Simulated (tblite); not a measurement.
**A workflow on C5H6BCl3HfO2 (Hf(C5H4B(OH)2)Cl3)**

Aim: a single-point energy (IPEA1-xTB), then a single-point energy (IPEA1-xTB), then the energy (IPEA1-xTB) of C5H6BCl3HfO2 (Hf(C5H4B(OH)2)Cl3). The setting varied is the electronic temperature. Input form: a Python script.

Program for the calculation: tblite 0.8.0.

6 further runs of the same task are left out: 6 set aside as unsound or not needed.

## Step 1: The system as given

C5H6BCl3HfO2: 18 atoms, total charge 0, spin state singlet. SMILES: `OB(O)[c-]12->[Hf+]345([Cl])([Cl])([Cl])<-[cH]([cH]->3[cH]->41)[cH]->52`. Geometry: a GFN2-xTB relaxation, a rough one for these elements and not checked as a minimum. This is one conformer, not always the lowest.

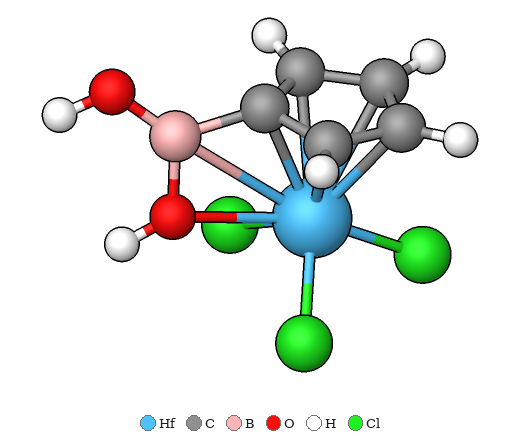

Viewed from a chosen angle; hafnium blue, carbon grey, boron pink, oxygen red, hydrogen white, chlorine green.

## Step 2: A single-point energy at IPEA1-xTB (electronic temperature 50 K) (run 1)

run.py

```python
# IPEA1-xTB single point
import json
import numpy as np
from tblite.interface import Calculator

symbols = ["Hf", "C", "B", "O", "O", "C", "C", "C", "C", "H", "H", "H", "H", "H", "H", "Cl", "Cl", "Cl"]
numbers = np.array([72, 6, 5, 8, 8, 6, 6, 6, 6, 1, 1, 1, 1, 1, 1, 17, 17, 17])
positions = np.array([  # bohr
    [-0.011301, 0.886074, -2.469192],
    [-0.043350, -0.482957, 1.784903],
    [1.272485, -3.101003, 1.332030],
    [2.371115, -3.033388, -1.045850],
    [1.295351, -5.080604, 2.880491],
    [-2.624282, 0.070543, 1.269631],
    [-2.885536, 2.708223, 0.985813],
    [-0.479745, 3.821159, 1.252435],
    [1.291212, 1.867125, 1.696577],
    [3.263689, -4.501800, -1.665529],
    [2.092928, -6.623263, 2.361780],
    [-4.151917, -1.284315, 1.343312],
    [-4.648518, 3.718017, 0.796727],
    [-0.098474, 5.825100, 1.347205],
    [3.253220, 2.123580, 2.218142],
    [3.824749, 1.418636, -4.412133],
    [-1.799057, 3.963417, -4.958056],
    [-1.922532, -2.294524, -4.718268],
])

calc = Calculator("IPEA1-xTB", numbers, positions, charge=0, uhf=0)
calc.set("temperature", 50 * 3.166811563e-6)
sp = calc.singlepoint()

print(f"Energy: {sp.get('energy') * 627.5095:.8f} kcal/mol")
eps = np.atleast_2d(sp.get("orbital-energies")) * 27.211386
occ = np.atleast_2d(sp.get("orbital-occupations"))
filled = occ.sum(axis=0) if eps.shape[0] == 1 else occ[0]
homo = np.nonzero(filled > 0.5)[0].max()
print(f"HOMO {eps[0, homo]:.4f} eV")
if homo + 1 < eps.shape[1]:
    print(f"LUMO {eps[0, homo + 1]:.4f} eV, gap {eps[0, homo + 1] - eps[0, homo]:.4f} eV")
mu = sp.get("dipole") * 2.541746
print(f"Dipole moment: {np.linalg.norm(mu):.4f} D, components " + " ".join(f"{c:.4f}" for c in mu))
q = sp.get("charges")
print("Charges:", " ".join(f"{s}{i + 1}={c:+.4f}" for i, (s, c) in enumerate(zip(symbols, q))))
out = {k: np.asarray(sp.get(k)).tolist() for k in ("energy", "gradient", "charges", "dipole", "orbital-energies", "orbital-occupations")}
out.update(symbols=symbols, positions=(positions * 0.529177210903).tolist())
json.dump(out, open("results.json", "w"))
```

The run is started by

```console
$ python run.py
```

The program printed:

```text
------------------------------------------------------------
  cycle        total energy    energy error   density error
------------------------------------------------------------
      1     -40.15175733206  -4.0601772E+01   7.1742733E-01
      2     -40.56939099343  -4.1763366E-01   3.9940062E-01
      3     -40.64202387521  -7.2632882E-02   3.5886143E-01
      4     -41.05833509757  -4.1631122E-01   5.6312858E-02
      5     -41.07286314003  -1.4528042E-02   3.3279801E-02
      6     -41.07725844531  -4.3953053E-03   1.9013657E-02
      7     -41.07839893595  -1.1404906E-03   6.3710007E-03
      8     -41.07856729521  -1.6835926E-04   2.3552701E-03
      9     -41.07858591130  -1.8616094E-05   1.0820672E-03
     10     -41.07859223813  -6.3268335E-06   3.0329298E-04
     11     -41.07859284342  -6.0528502E-07   1.0929866E-04
     12     -41.07859290709  -6.3674307E-08   5.0188241E-05
     13     -41.07859292263  -1.5538440E-08   2.3130760E-05
     14     -41.07859292320  -5.6770233E-10   1.5770393E-05
------------------------------------------------------------

 total:                                   0.028 sec
Energy: -25777.20730594 kcal/mol
HOMO -12.1898 eV
LUMO -9.8411 eV, gap 2.3486 eV
Dipole moment: 9.5328 D, components 1.6455 -3.9962 8.4969
Charges: Hf1=+0.9605 C2=-0.0475 B3=+0.1213 O4=-0.2802 O5=-0.2757 C6=-0.0386 C7=-0.0314 C8=-0.0351 C9=-0.0467 H10=+0.2858 H11=+0.2677 H12=+0.0775 H13=+0.0749 H14=+0.0752 H15=+0.0754 Cl16=-0.3897 Cl17=-0.3941 Cl18=-0.3993
```

It took 0.16 s on 1 thread of Arm Neoverse V1, shared host.

## Step 3: A single-point energy at IPEA1-xTB (run 2)

run.py

```python
"""IPEA1-xTB single point"""
import json
import numpy as np
from tblite.interface import Calculator

symbols = ["Hf", "C", "B", "O", "O", "C", "C", "C", "C", "H", "H", "H", "H", "H", "H", "Cl", "Cl", "Cl"]
numbers = np.array([72, 6, 5, 8, 8, 6, 6, 6, 6, 1, 1, 1, 1, 1, 1, 17, 17, 17])
positions = np.array([  # bohr
    [-0.011301, 0.886074, -2.469192],
    [-0.043350, -0.482957, 1.784903],
    [1.272485, -3.101003, 1.332030],
    [2.371115, -3.033388, -1.045850],
    [1.295351, -5.080604, 2.880491],
    [-2.624282, 0.070543, 1.269631],
    [-2.885536, 2.708223, 0.985813],
    [-0.479745, 3.821159, 1.252435],
    [1.291212, 1.867125, 1.696577],
    [3.263689, -4.501800, -1.665529],
    [2.092928, -6.623263, 2.361780],
    [-4.151917, -1.284315, 1.343312],
    [-4.648518, 3.718017, 0.796727],
    [-0.098474, 5.825100, 1.347205],
    [3.253220, 2.123580, 2.218142],
    [3.824749, 1.418636, -4.412133],
    [-1.799057, 3.963417, -4.958056],
    [-1.922532, -2.294524, -4.718268],
])

tb = Calculator("IPEA1-xTB", numbers, positions, charge=0, uhf=0)
tb.set("temperature", 300 * 3.166811563e-6)
wfn = tb.singlepoint()

print(f"Total energy: {wfn.get('energy') * 627.5095:.8f} kcal/mol")
eps = np.atleast_2d(wfn.get("orbital-energies")) * 27.211386
occ = np.atleast_2d(wfn.get("orbital-occupations"))
filled = occ.sum(axis=0) if eps.shape[0] == 1 else occ[0]
homo = np.nonzero(filled > 0.5)[0].max()
print("  MO   occupation   energy/eV")
for i in range(max(0, homo - 4), min(eps.shape[1], homo + 5)):
    print(f"{i + 1:4d} {filled[i]:10.4f} {eps[0, i]:12.4f}")
mu = wfn.get("dipole") * 2.541746
print(f"Dipole moment: {np.linalg.norm(mu):.4f} D, components " + " ".join(f"{c:.4f}" for c in mu))
q = wfn.get("charges")
print("Charges:", " ".join(f"{s}{i + 1}={c:+.4f}" for i, (s, c) in enumerate(zip(symbols, q))))
out = {k: np.asarray(wfn.get(k)).tolist() for k in ("energy", "gradient", "charges", "dipole", "orbital-energies", "orbital-occupations")}
out.update(symbols=symbols, positions=(positions * 0.529177210903).tolist())
json.dump(out, open("results.json", "w"))
```

The run is started by

```console
$ python run.py
```

The program printed:

```text
------------------------------------------------------------
  cycle        total energy    energy error   density error
------------------------------------------------------------
      1     -40.15175733206  -4.0601772E+01   7.1742733E-01
      2     -40.56939098466  -4.1763365E-01   3.9940062E-01
      3     -40.64202387145  -7.2632887E-02   3.5886143E-01
      4     -41.05833509634  -4.1631122E-01   5.6312860E-02
      5     -41.07286313964  -1.4528043E-02   3.3279802E-02
      6     -41.07725844534  -4.3953057E-03   1.9013657E-02
      7     -41.07839893595  -1.1404906E-03   6.3710006E-03
      8     -41.07856729520  -1.6835925E-04   2.3552702E-03
      9     -41.07858591130  -1.8616097E-05   1.0820672E-03
     10     -41.07859223813  -6.3268337E-06   3.0329298E-04
     11     -41.07859284342  -6.0528504E-07   1.0929866E-04
     12     -41.07859290709  -6.3674321E-08   5.0188245E-05
     13     -41.07859292263  -1.5538411E-08   2.3130760E-05
     14     -41.07859292320  -5.6772365E-10   1.5770395E-05
------------------------------------------------------------

 total:                                   0.028 sec
Total energy: -25777.20730594 kcal/mol
  MO   occupation   energy/eV
  29     2.0000     -13.4918
  30     2.0000     -13.2732
  31     2.0000     -13.2367
  32     2.0000     -12.2681
  33     2.0000     -12.1898
  34     0.0000      -9.8411
  35     0.0000      -9.6357
  36     0.0000      -9.3100
  37     0.0000      -8.3942
Dipole moment: 9.5328 D, components 1.6455 -3.9962 8.4969
Charges: Hf1=+0.9605 C2=-0.0475 B3=+0.1213 O4=-0.2802 O5=-0.2757 C6=-0.0386 C7=-0.0314 C8=-0.0351 C9=-0.0467 H10=+0.2858 H11=+0.2677 H12=+0.0775 H13=+0.0749 H14=+0.0752 H15=+0.0754 Cl16=-0.3897 Cl17=-0.3941 Cl18=-0.3993
```

It took 0.18 s on 1 thread of Arm Neoverse V1, shared host.

## Step 4: A single-point energy at IPEA1-xTB (electronic temperature 1000 K) (run 3)

script.py

```python
import json
import numpy as np
from tblite.interface import Calculator

symbols = ["Hf", "C", "B", "O", "O", "C", "C", "C", "C", "H", "H", "H", "H", "H", "H", "Cl", "Cl", "Cl"]
numbers = np.array([72, 6, 5, 8, 8, 6, 6, 6, 6, 1, 1, 1, 1, 1, 1, 17, 17, 17])
positions = np.array([  # bohr
    [-0.011301, 0.886074, -2.469192],
    [-0.043350, -0.482957, 1.784903],
    [1.272485, -3.101003, 1.332030],
    [2.371115, -3.033388, -1.045850],
    [1.295351, -5.080604, 2.880491],
    [-2.624282, 0.070543, 1.269631],
    [-2.885536, 2.708223, 0.985813],
    [-0.479745, 3.821159, 1.252435],
    [1.291212, 1.867125, 1.696577],
    [3.263689, -4.501800, -1.665529],
    [2.092928, -6.623263, 2.361780],
    [-4.151917, -1.284315, 1.343312],
    [-4.648518, 3.718017, 0.796727],
    [-0.098474, 5.825100, 1.347205],
    [3.253220, 2.123580, 2.218142],
    [3.824749, 1.418636, -4.412133],
    [-1.799057, 3.963417, -4.958056],
    [-1.922532, -2.294524, -4.718268],
])

xtb = Calculator("IPEA1-xTB", numbers, positions, charge=0, uhf=0)
xtb.set("temperature", 1000 * 3.166811563e-6)  # kelvin to hartree
wfn = xtb.singlepoint()

print(f"E(total): {wfn.get('energy') * 627.5095:.8f} kcal/mol")
eps = np.atleast_2d(wfn.get("orbital-energies")) * 27.211386
occ = np.atleast_2d(wfn.get("orbital-occupations"))
filled = occ.sum(axis=0) if eps.shape[0] == 1 else occ[0]
homo = np.nonzero(filled > 0.5)[0].max()
print("  MO   occupation   energy/eV")
for i in range(max(0, homo - 4), min(eps.shape[1], homo + 5)):
    print(f"{i + 1:4d} {filled[i]:10.4f} {eps[0, i]:12.4f}")
mu = wfn.get("dipole") * 2.541746
print(f"|mu|: {np.linalg.norm(mu):.4f} D, components " + " ".join(f"{c:.4f}" for c in mu))
q = wfn.get("charges")
print("Charges:", " ".join(f"{s}{i + 1}={c:+.4f}" for i, (s, c) in enumerate(zip(symbols, q))))
out = {k: np.asarray(wfn.get(k)).tolist() for k in ("energy", "gradient", "charges", "dipole", "orbital-energies", "orbital-occupations")}
out.update(symbols=symbols, positions=(positions * 0.529177210903).tolist())
json.dump(out, open("results.json", "w"))
```

The run is started by

```console
$ python script.py
```

The program printed:

```text
------------------------------------------------------------
  cycle        total energy    energy error   density error
------------------------------------------------------------
      1     -40.15175733070  -4.0601772E+01   7.1742733E-01
      2     -40.56617885251  -4.1442152E-01   3.9975352E-01
      3     -40.64071589845  -7.4537046E-02   3.5929523E-01
      4     -41.05806232251  -4.1734642E-01   5.6927461E-02
      5     -41.07278084643  -1.4718524E-02   3.3525936E-02
      6     -41.07725810980  -4.4772634E-03   1.9084888E-02
      7     -41.07839940734  -1.1412975E-03   6.3552320E-03
      8     -41.07856632970  -1.6692236E-04   2.3962563E-03
      9     -41.07858590123  -1.9571530E-05   1.0837864E-03
     10     -41.07859224241  -6.3411707E-06   3.0221641E-04
     11     -41.07859286109  -6.1868252E-07   1.1008919E-04
     12     -41.07859292456  -6.3471582E-08   5.1774065E-05
     13     -41.07859294155  -1.6986057E-08   2.3110092E-05
     14     -41.07859294205  -5.0683013E-10   1.6292519E-05
------------------------------------------------------------

 total:                                   0.028 sec
E(total): -25777.20731777 kcal/mol
  MO   occupation   energy/eV
  29     2.0000     -13.4918
  30     2.0000     -13.2732
  31     2.0000     -13.2367
  32     2.0000     -12.2681
  33     2.0000     -12.1898
  34     0.0000      -9.8411
  35     0.0000      -9.6357
  36     0.0000      -9.3100
  37     0.0000      -8.3942
|mu|: 9.5329 D, components 1.6455 -3.9962 8.4969
Charges: Hf1=+0.9605 C2=-0.0475 B3=+0.1213 O4=-0.2802 O5=-0.2757 C6=-0.0386 C7=-0.0314 C8=-0.0351 C9=-0.0467 H10=+0.2858 H11=+0.2677 H12=+0.0775 H13=+0.0749 H14=+0.0752 H15=+0.0754 Cl16=-0.3897 Cl17=-0.3941 Cl18=-0.3993
```

Wall time 0.16 s (1 thread of Arm Neoverse V1, shared host).

## Step 5: Outcome

| quantity | value |
| --- | --- |
| run 1, IPEA1-xTB: total energy | -41.07859 Eh |
| run 1, IPEA1-xTB: dipole moment | 9.53 D |
| run 1, IPEA1-xTB: HOMO energy | -12.19 eV |
| run 1, IPEA1-xTB: LUMO energy | -9.84 eV |
| run 1, IPEA1-xTB: HOMO–LUMO gap | 2.35 eV |
| run 1, IPEA1-xTB: largest force on an atom | 0.823 eV/Å |

What this shows: The largest force (run 1, IPEA1-xTB) is 0.82 eV/Å: the shape isn't a stationary point for this species at this level. The largest force (run 3, IPEA1-xTB) is 0.82 eV/Å: the shape isn't a stationary point for this species at this level. The largest force (run 2, IPEA1-xTB) is 0.82 eV/Å: the shape isn't a stationary point for this species at this level. Mulliken charges (run 2, IPEA1-xTB) run from -0.40 on Cl18 to +0.96 on Hf1.
